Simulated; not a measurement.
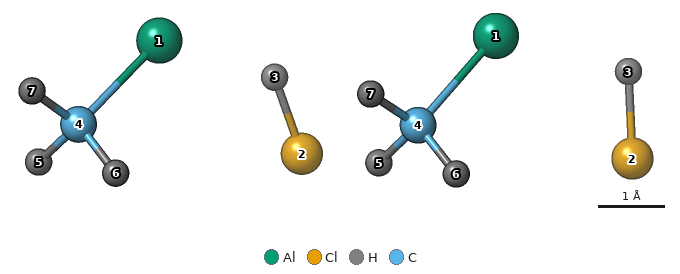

Two geometries of CH4AlCl, drawn at one scale. One is the start of a relaxation, the other its converged end. A ball-and-stick model, seen from a free direction.

These are results of RKS revPBE/def2-SVP, not measurements. Settings: no spin polarisation; force threshold 0.03 eV/Å; at most 50 steps.

Question: Which of the two is the end point?

Answer: The left one is the relaxed one. The run was meant to prepare an end point of a later path (reaction) calculation, from a guessed geometry; whether the relaxed structure still is that end point isn't judged here. The energy falls by 2.73 kJ/mol in 5 accepted moves (6 points after the start). Largest force component: 0.64 eV/Å at the start, 0.029 eV/Å at the end. The line search rejected the trial step at point 5 of the run, counted from 0. The largest move after the best rigid fit is that of H3, 0.29 Å. By element the largest moves are H 0.29 Å, Cl 0.20 Å, Al 0.10 Å, C 0.02 Å. Among the contacts that change: Cl2–H3 1.344 → 1.332 Å, Al1–C4 2.012 → 2.004 Å. The run took 6.5 s on 2 threads of Arm Neoverse V2 (shared host), peak memory 0.13 GiB.

Limits of the set-up: the start holds two separate molecules, 2.8 Å apart at their closest, whose relative position is a soft coordinate and is computed without a dispersion correction.
